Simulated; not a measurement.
# Nudged elastic band of AlH3S2O

AlH3S2O, computed with RKS LDA/def2-SVP.

It belongs to a series of runs on one base structure; here: band between the two ends. Figures and captions count atoms from 1; the log counts them from 0 in places.

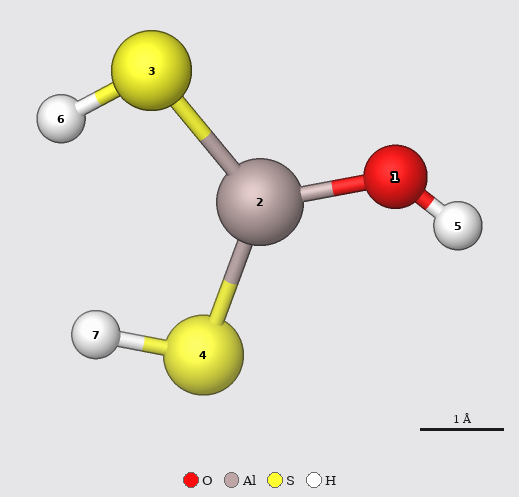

Fig. 1: The structure as given in the input (ball-and-stick view, seen at a tilt; atoms are numbered from 1 in the order of the input). Sticks mark near contacts. Bond lengths as drawn: Al–O 1.69 Å, Al–S 2.17 to 2.18 Å, H–O 0.97 Å and H–S 1.36 to 1.37 Å.

Summary:

| quantity | value |
| --- | --- |
| outcome | converged |
| highest image above the start | 0.089 eV |
| highest image above the end | 0.086 eV |
| hardware | 1 thread of Arm Neoverse V2, 24 GiB of memory available, shared host |
| wall time | 91 s |
| peak memory | 0.26 GiB |

Remarks:

Whether the highest image is a saddle point, and of what order, was not checked.

The input:
```yaml
crystal:
  periodic: [false, false, false]
  atoms:
    - { symbol: O, position_ang: [-1.978088, 0.157072, 0.465043] }
    - { symbol: Al, position_ang: [-0.331357, 0.008272, 0.119692] }
    - { symbol: S, position_ang: [0.961592, 0.103017, 1.861325] }
    - { symbol: S, position_ang: [0.382964, -0.264626, -1.922076] }
    - { symbol: H, position_ang: [-2.725821, 0.247595, -0.144232] }
    - { symbol: H, position_ang: [2.066009, -0.253682, 1.142521] }
    - { symbol: H, position_ang: [1.686, -0.065648, -1.567973] }
basis:
  gaussian: { orbitals: def2-SVP }
hamiltonian:
  xc: lda
neb:
  order_check: false
  images: 4
  f_tol: 0.05
  max_iterations: 60
  climbing: false
  final_atoms:
    - { symbol: O, position_ang: [-1.76838965, 0.08746803, 0.0683376] }
    - { symbol: Al, position_ang: [-0.110762, -0.00436176, -0.24138441] }
    - { symbol: S, position_ang: [1.4508971, -0.02097669, 1.27972502] }
    - { symbol: S, position_ang: [0.43889615, -0.11506382, -2.33346576] }
    - { symbol: H, position_ang: [-2.26618918, 0.18223964, 0.89287752] }
    - { symbol: H, position_ang: [0.55153698, 0.0077942, 2.3066879] }
    - { symbol: H, position_ang: [1.76530959, -0.2050996, -2.01847787] }
  initial_path:
    images:
      - { positions_ang: [[-1.978088, 0.157072, 0.465043], [-0.331357, 0.008272, 0.119692], [0.961592, 0.103017, 1.861325], [0.382964, -0.264626, -1.922076], [-2.725821, 0.247595, -0.144232], [2.066009, -0.253682, 1.142521], [1.686, -0.065648, -1.567973]] }
      - { positions_ang: [[-1.86376307, 0.01828243, 0.42590426], [-0.19023174, -0.14600551, 0.05211626], [1.20231216, 0.0006528, 1.74006088], [0.51609004, -0.48599548, -2.02989269], [-2.40218091, 0.4695102, -0.0038973], [1.47372611, -0.09729639, 1.70941149], [1.32534642, 0.17285194, -1.93940289]] }
      - { positions_ang: [[-1.74943814, -0.12050713, 0.38676551], [-0.04910648, -0.30028303, -0.01545947], [1.44303231, -0.10171139, 1.61879675], [0.64921609, -0.70736495, -2.13770938], [-2.07854082, 0.6914254, 0.1364374], [0.88144321, 0.05908923, 2.27630198], [0.96469283, 0.41135188, -2.31083279]] }
      - { positions_ang: [[-1.70749847, -0.13442793, 0.30742443], [-0.00498748, -0.30280978, -0.08767475], [1.54089333, -0.12651013, 1.50247676], [0.66040252, -0.67745251, -2.21998733], [-1.98661446, 0.67835432, 0.3438593], [0.57854881, 0.11138447, 2.50913535], [0.98055475, 0.38346156, -2.40093376]] }
      - { positions_ang: [[-1.73794406, -0.02347995, 0.18788102], [-0.05787474, -0.15358577, -0.16452958], [1.49589522, -0.07374341, 1.39110089], [0.54964933, -0.39625817, -2.27672655], [-2.12640182, 0.43029698, 0.61836841], [0.56504289, 0.05958934, 2.40791163], [1.37293217, 0.08918098, -2.20970582]] }
      - { positions_ang: [[-1.76838965, 0.08746803, 0.0683376], [-0.110762, -0.00436176, -0.24138441], [1.4508971, -0.02097669, 1.27972502], [0.43889615, -0.11506382, -2.33346576], [-2.26618918, 0.18223964, 0.89287752], [0.55153698, 0.0077942, 2.3066879], [1.76530959, -0.2050996, -2.01847787]] }
```

Command:
```bash
dft run input.yaml --threads 1 --pin off --max-ram 2048MiB --backend cpu --events-out ev --progress --plain --runs-dir out
```

Log:
```
Engine: dft, aarch64-unknown-linux-gnu
Functional definition: SPW92
  exchange = slater_x
  correlation = pw_c
920 factors; their error is unknown
mean field evaluation 1: about -30231.5201 eV, gradient 6.1e1 eV
mean field evaluation 2: about -30169.2907 eV, gradient 1.7e2 eV
mean field evaluation 4: about -30238.1782 eV, gradient 1.2e1 eV
mean field evaluation 8: about -30238.6058 eV, gradient 1.3e-1 eV
mean field evaluation 16: about -30238.5500 eV, gradient 7.4e-5 eV
mean field -30238.55001891 eV, -1111.2462167695 hartree, gradient 7.4e-5 eV, S^2 0.000000; 0 other end points of the search recorded, 0 dependent functions left out
the calculation of the forces begins
reference -30238.55005049 eV, -1111.2462179303 hartree; 28, 28 occupied and 55, 55 virtual orbitals, 920 factors
920 factors; their error is unknown
mean field evaluation 32: about -30238.5474 eV, gradient 4.6e-4 eV
mean field -30238.54735000 eV, -1111.2461186891 hartree, gradient 3.1e-5 eV, S^2 0.000000; 0 other end points of the search recorded, 0 dependent functions left out
[... from here on the field's lines of each further geometry are left out, up to the last ...]
NEB iter   1: max|band force component| = 1.073e3 eV/Å  barrier→ = 214.8065 eV  barrier← = 214.8038 eV  Δτ_max = 0.1958 Å  (157 SCF iters)
NEB iter   2: max|band force component| = 1.915e2 eV/Å  barrier→ = 49.7161 eV  barrier← = 49.7135 eV  Δτ_max = 0.2000 Å  (133 SCF iters)
NEB iter   3: max|band force component| = 1.277e2 eV/Å  barrier→ = 35.6659 eV  barrier← = 35.6632 eV  Δτ_max = 0.1984 Å  (119 SCF iters)
NEB iter   4: max|band force component| = 6.364e1 eV/Å  barrier→ = 15.2540 eV  barrier← = 15.2514 eV  Δτ_max = 0.1952 Å  (117 SCF iters)
NEB iter   5: max|band force component| = 3.973e1 eV/Å  barrier→ = 7.0559 eV  barrier← = 7.0533 eV  Δτ_max = 0.1997 Å  (119 SCF iters)
NEB iter   6: max|band force component| = 1.905e1 eV/Å  barrier→ = 5.1158 eV  barrier← = 5.1131 eV  Δτ_max = 0.1980 Å  (119 SCF iters)
NEB iter   7: max|band force component| = 1.523e1 eV/Å  barrier→ = 3.5889 eV  barrier← = 3.5862 eV  Δτ_max = 0.1959 Å  (120 SCF iters)
NEB iter   8: max|band force component| = 1.117e1 eV/Å  barrier→ = 2.0173 eV  barrier← = 2.0146 eV  Δτ_max = 0.1694 Å  (118 SCF iters)
NEB iter   9: max|band force component| = 7.542e0 eV/Å  barrier→ = 1.2793 eV  barrier← = 1.2766 eV  Δτ_max = 0.1983 Å  (114 SCF iters)
NEB iter  10: max|band force component| = 3.663e0 eV/Å  barrier→ = 0.5355 eV  barrier← = 0.5329 eV  Δτ_max = 0.1953 Å  (112 SCF iters)
NEB iter  11: max|band force component| = 1.713e0 eV/Å  barrier→ = 0.2734 eV  barrier← = 0.2707 eV  Δτ_max = 0.0950 Å  (114 SCF iters)
NEB iter  12: max|band force component| = 1.037e0 eV/Å  barrier→ = 0.1505 eV  barrier← = 0.1478 eV  Δτ_max = 0.1750 Å  (106 SCF iters)
NEB iter  13: max|band force component| = 8.555e-1 eV/Å  barrier→ = 0.1070 eV  barrier← = 0.1044 eV  Δτ_max = 0.0618 Å  (110 SCF iters)
NEB iter  14: max|band force component| = 4.425e-1 eV/Å  barrier→ = 0.0923 eV  barrier← = 0.0897 eV  Δτ_max = 0.1996 Å  (101 SCF iters)
NEB iter  15: max|band force component| = 4.646e-1 eV/Å  barrier→ = 0.0946 eV  barrier← = 0.0920 eV  Δτ_max = 0.1005 Å  (109 SCF iters)
NEB iter  16: max|band force component| = 2.187e-1 eV/Å  barrier→ = 0.0931 eV  barrier← = 0.0904 eV  Δτ_max = 0.1943 Å  (99 SCF iters)
NEB iter  17: max|band force component| = 3.657e-1 eV/Å  barrier→ = 0.0842 eV  barrier← = 0.0815 eV  Δτ_max = 0.1010 Å  (111 SCF iters)
NEB iter  18: max|band force component| = 1.105e-1 eV/Å  barrier→ = 0.0887 eV  barrier← = 0.0860 eV  Δτ_max = 0.0220 Å  (104 SCF iters)
the calculation of the forces begins
reference -30238.55810311 eV, -1111.2465138585 hartree; 28, 28 occupied and 55, 55 virtual orbitals, 920 factors
920 factors; their error is unknown
mean field -30238.46091178 eV, -1111.2429421430 hartree, gradient 6.6e-5 eV, S^2 0.000000; 1 other end points of the search recorded, 0 dependent functions left out
the calculation of the forces begins
reference -30238.46094374 eV, -1111.2429433174 hartree; 28, 28 occupied and 55, 55 virtual orbitals, 920 factors
NEB iter  19: max|band force component| = 4.246e-2 eV/Å  barrier→ = 0.0891 eV  barrier← = 0.0864 eV  Δτ_max = 0.0000 Å  (209 SCF iters)
```

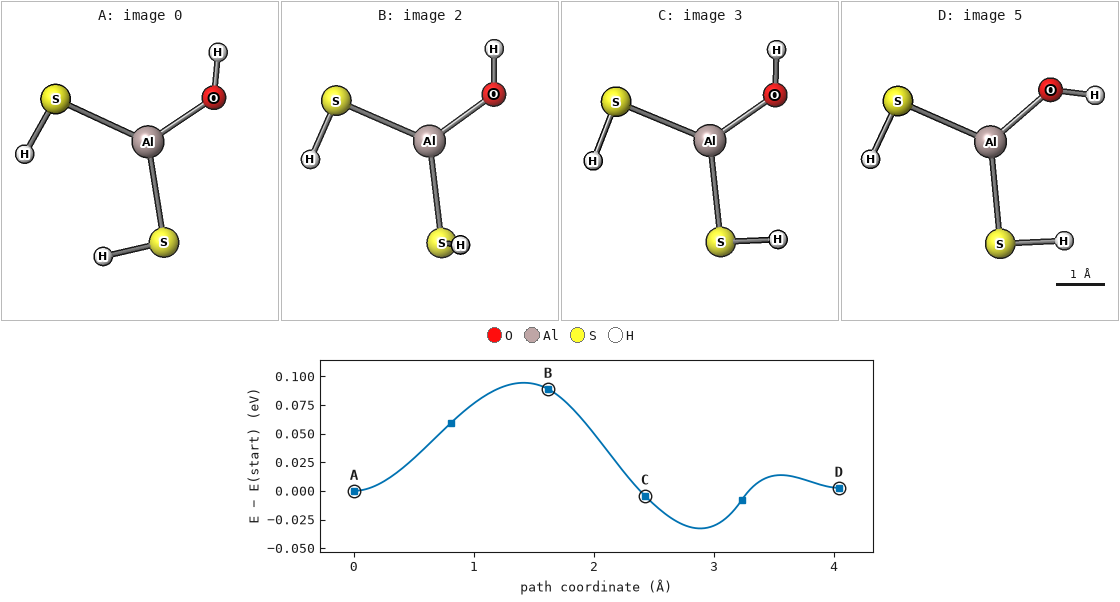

Fig. 2: Images of the last band (counted from 0; ball-and-stick, seen on its broad side) above the energy along the path; the line is a cubic interpolation that uses the forces. The highest image is number 2, 0.089 eV above the start and 0.086 eV above the end; the end lies 0.003 eV above the start. The path is 4.04 Å long. The band converged in 19 iterations.

```
Total energy: -30238.46094374 eV, -1111.2429433174 hartree
Atom 0 at    -1.795275     0.255825     0.486088 Å, force     0.010005    -0.012240    -0.016314 eV/Å
Atom 1 at    -0.180333     0.175701    -0.017251 Å, force     0.004202     0.005389    -0.002671 eV/Å
Atom 2 at     1.392711     0.645373     1.423361 Å, force     0.021001    -0.002862    -0.017254 eV/Å
Atom 3 at     0.316427    -0.372753    -2.061211 Å, force    -0.001540     0.017503    -0.006512 eV/Å
Atom 4 at    -2.576265     0.083014    -0.064070 Å, force    -0.000587    -0.006940     0.021082 eV/Å
Atom 5 at     1.257492    -0.603365     1.961870 Å, force    -0.032899     0.004526     0.029222 eV/Å
Atom 6 at     1.646542    -0.251795    -1.774487 Å, force    -0.000183    -0.005376    -0.007555 eV/Å
Dipole moment:    -0.108718    -0.215332    -0.091771 e Å
this run last wrote the band of iteration 19 to [file]
```

The last band as extended XYZ (Å, eV, eV/Å):
```
7
Properties=species:S:1:pos:R:3:forces:R:3 image=0 energy=-30238.55002
O    -1.9781    0.1571    0.4650   -0.0016   0.0000  -0.0011
Al   -0.3314    0.0083    0.1197    0.0012   0.0003   0.0001
S     0.9616    0.1030    1.8613   -0.0006   0.0000   0.0000
S     0.3830   -0.2646   -1.9221   -0.0012   0.0007  -0.0003
H    -2.7258    0.2476   -0.1442    0.0003  -0.0003   0.0008
H     2.0660   -0.2537    1.1425    0.0012   0.0000   0.0001
H     1.6860   -0.0656   -1.5680    0.0008  -0.0008   0.0004
7
Properties=species:S:1:pos:R:3:forces:R:3 image=1 energy=-30238.49071
O    -1.9121    0.1819    0.4815   -0.0206   0.0069  -0.0472
Al   -0.2686    0.1151    0.0842    0.0189  -0.0209   0.0141
S     1.1277    0.5258    1.7055   -0.0332  -0.0052   0.0398
S     0.3552   -0.3608   -1.9491   -0.0232  -0.0280   0.0179
H    -2.6548    0.1059   -0.1384   -0.0157   0.0248   0.0109
H     1.7715   -0.6560    1.4749    0.0584   0.0141  -0.0628
H     1.6424    0.0201   -1.7043    0.0154   0.0084   0.0272
7
Properties=species:S:1:pos:R:3:forces:R:3 image=2 energy=-30238.46091
O    -1.7953    0.2558    0.4861    0.0100  -0.0122  -0.0163
Al   -0.1803    0.1757   -0.0173    0.0042   0.0054  -0.0027
S     1.3927    0.6454    1.4234    0.0210  -0.0029  -0.0173
S     0.3164   -0.3728   -2.0612   -0.0015   0.0175  -0.0065
H    -2.5763    0.0830   -0.0641   -0.0006  -0.0069   0.0211
H     1.2575   -0.6034    1.9619   -0.0329   0.0045   0.0292
H     1.6465   -0.2518   -1.7745   -0.0002  -0.0054  -0.0076
7
Properties=species:S:1:pos:R:3:forces:R:3 image=3 energy=-30238.55416
O    -1.6781    0.1774    0.5533   -0.0014  -0.0203  -0.0145
Al   -0.1087    0.1375   -0.0826    0.0307  -0.0143  -0.0023
S     1.5684    0.3211    1.2867    0.0291  -0.0483  -0.0130
S     0.2906   -0.1146   -2.2033   -0.0142   0.0393  -0.0225
H    -2.4972    0.0336    0.0527   -0.0003  -0.0075   0.0334
H     0.8723   -0.3134    2.2753   -0.0547   0.0591   0.0331
H     1.6140   -0.3096   -1.9277    0.0108  -0.0080  -0.0142
7
Properties=species:S:1:pos:R:3:forces:R:3 image=4 energy=-30238.55807
O    -1.5885    0.0229    0.5401    0.0816   0.0067   0.1213
Al   -0.0634   -0.0507   -0.1593    0.0240   0.0001   0.0353
S     1.5565   -0.1010    1.2827    0.0123  -0.0067   0.0082
S     0.3423   -0.1260   -2.2923   -0.0561   0.0010  -0.0096
H    -2.4987    0.2879    0.3731   -0.1007   0.0025  -0.1568
H     0.6245    0.0457    2.2731    0.0340  -0.0106  -0.0046
H     1.6886   -0.1468   -2.0631    0.0049   0.0070   0.0063
7
Properties=species:S:1:pos:R:3:forces:R:3 image=5 energy=-30238.54735
O    -1.7684    0.0875    0.0683    0.0030   0.0014  -0.0020
Al   -0.1108   -0.0044   -0.2414   -0.0032  -0.0001   0.0021
S     1.4509   -0.0210    1.2797   -0.0028   0.0006   0.0023
S     0.4389   -0.1151   -2.3335   -0.0007  -0.0001  -0.0033
H    -2.2662    0.1822    0.8929   -0.0008  -0.0011   0.0013
H     0.5515    0.0078    2.3067    0.0036  -0.0004  -0.0025
H     1.7653   -0.2051   -2.0185    0.0009  -0.0003   0.0021
```
